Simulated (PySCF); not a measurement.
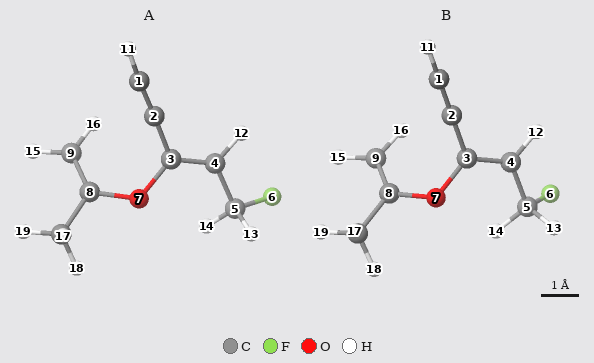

Two geometries of C₈H₉FO, drawn at one scale. One is the start of a relaxation, the other its converged end. A ball-and-stick model, seen at a tilt.

Theory: PBE0-D3(BJ)/def2-SVP geometry optimisation, gas phase (PySCF 2.14.0, density-fitted response routines). 

> Which one is relaxed?

Structure B is the relaxed one. The start comes from GFN2-xTB. Its atoms were then displaced at random by about 0.01 Å. The largest move after the best rigid fit is that of the F atom, 0.62 Å. By element the largest moves are F 0.62 Å, H 0.50 Å, C 0.33 Å, O 0.27 Å. Some distances before and after: C–C 1.293 → 1.343 Å, C–C 1.182 → 1.212 Å, C–H 1.063 → 1.090 Å, C–O 1.392 → 1.369 Å. Bond angles that change, for instance: H–C–H 111.9° → 108.1°, C–C–H 176.1° → 179.8°, C–C–H 115.1° → 117.6°. Among other motions, groups turn about C–O by about 20°. Over 13 geometry steps the energy falls by 0.271 eV.

Cost: the PBE0-D3(BJ)/def2-SVP geometry optimisation behind this (19 atoms in its input) took 7.3 min of wall time on one thread of Arm Neoverse N1, with a peak memory of 0.78 GiB. The host was shared, so the time is rough.
